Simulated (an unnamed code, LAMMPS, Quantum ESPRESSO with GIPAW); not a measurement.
# What 27Al and 23Na NMR sees in a model aluminoborosilicate glass

The model is an aluminoborosilicate glass of 41 atoms, Si2Al4B6Ca2Na4O23, relaxed by DFT.

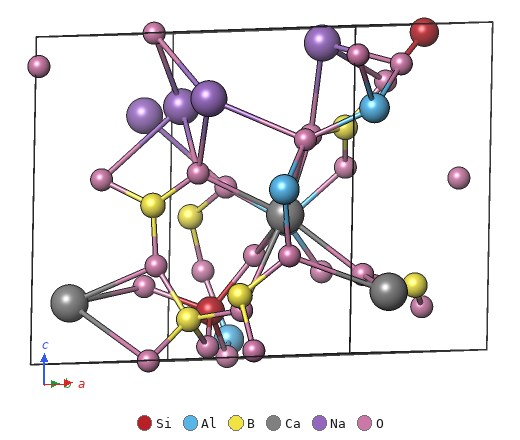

The relaxed model (silicon red, aluminium blue, boron yellow, calcium grey, sodium purple, oxygen pink). Bonds to atoms that aren't drawn are left out. Some periodic images of atoms are drawn too.

| atom | surroundings | further | mean bond (Å) | bridge angle (°) |
| --- | --- | --- | --- | --- |
| Al3 | Al[4] | next 1 Al, 3 B, 1 Si (an anion bridges three) | 1.779 | 129 |
| Al4 | Al[4] | next 1 Al, 2 B, 2 Si (an anion bridges three) | 1.806 | 132 |
| Al5 | Al[4] | next 2 Al, 3 B (an anion bridges three) | 1.781 | 123 |
| Al6 | Al[4] | next 2 Al, 1 B, 1 Si (an anion bridges three) | 1.818 | 135 |
| Na15 | Na[5] | - | 2.574 | - |
| Na16 | Na[5] | - | 2.434 | - |
| Na17 | Na[6] | - | 2.527 | - |
| Na18 | Na[5] | - | 2.404 | - |

Estimate the calculated NMR parameters of the sites listed (PBE; shieldings by GIPAW, field gradients by a separate PAW run).

To turn shieldings into shifts, lines fitted to measured solids are used. 27Al: δ = (560.1 − σ) / 0.902, zero at aqueous Al3+, fitted to 7 measured sites in Al2O3, Al2PO4(OH)3, Al2SiO5, AlOOH, AlPO4 and Na2Al2B2O7, with a scatter of 4.0 ppm (standard error over the points kept); 23Na: δ = (558.5 − σ) / 1.367, zero at aqueous Na+, fitted to 5 measured sites in Na2S, Na2Si2O5, NaCl, NaF and NaOH, with a scatter of 2.9 ppm (standard error over the points kept). Those crystals were relaxed in atoms and cell by the unnamed code on the PAW set used for this model (soft_1). The σ that goes into the lines is σ_iso plus the shape term of a spherical sample, 7.7 ppm here. No line is used for 43Ca: fewer than four measured compounds were at hand. Of the shifts, some of 27Al (fitted from 12.6 to 70.3 ppm) and some of 23Na (fitted from 7.17 to 49.8 ppm) lie beyond the fitted range, where the error can exceed the scatter.

σ_iso holds no macroscopic shape term. C_Q is for 27Al and 23Na.

| atom | σ_iso (ppm) | span (ppm) | δ_iso (ppm) | C_Q (MHz) | η_Q |
| --- | --- | --- | --- | --- | --- |
| Al3 | 488.1 | 43.7 | 71.1 | -9.35 | 0.93 |
| Al4 | 495.7 | 89.1 | 62.7 | 14.01 | 0.66 |
| Al5 | 477.4 | 53.5 | 83.0 | 10.76 | 0.23 |
| Al6 | 483.4 | 124.8 | 76.3 | -13.96 | 0.93 |
| Na15 | 557.1 | 31.3 | -4.7 | -3.50 | 0.78 |
| Na16 | 536.3 | 37.3 | 10.6 | -5.30 | 0.97 |
| Na17 | 536.8 | 33.0 | 10.2 | 3.72 | 0.83 |
| Na18 | 529.9 | 36.1 | 15.3 | -5.45 | 0.54 |

A cell this small, quenched at 50 K/ps, samples local units but gives no reliable shares of them. Strain and the lack of motion tend to raise the couplings of tetrahedral and modifier sites above measured ones. Non-bridging oxygen on aluminium is rare in real glasses unless modifiers are in large excess, and a fast quench makes more of it. In tests on four oxide crystals this set-up gave field gradients 4 to 9 % above those of a second PAW code at oxygen, and 6 % below at Al in corundum. The response used a single k-point, (¼, ¼, ¼). In tests on three oxide cells of about 25 atoms that left errors of 1 to 3.5 ppm on Si and Al, under 1 ppm on B, Li and H and 5 to 12 ppm on O (r.m.s., against a shifted 2×2×2 mesh); other nuclei were not tested. Spans missed by up to 10 ppm on Si and Al and by tens of ppm on O, so none are given for anions.

Measured cost of this study's runs, whether or not they are used above (PBE, Na4Ca2Al4Si2B6O23, 41 atoms), on shared hosts:

| program | run | k-mesh | cutoff | hardware | wall time |
| --- | --- | --- | --- | --- | --- |
| unnamed code | SCF and fields at the nuclei | 2×2×2 | 420 eV | 4 threads of Arm Neoverse V2 | 23 s |

Each time is that of one step. Some steps read the files of earlier runs, which need not all be listed here.

[Hosts, paths, dates, database ids (printed as entryN), source tags and the programs' standing remarks are cut or masked in the printed files.]

[Where a shifted k mesh is named, it is that of the shielding runs; field gradients and relaxations by the unnamed code can have run on the unshifted mesh.]

[This study's Quantum ESPRESSO runs used a patched development version (8.0dev).]
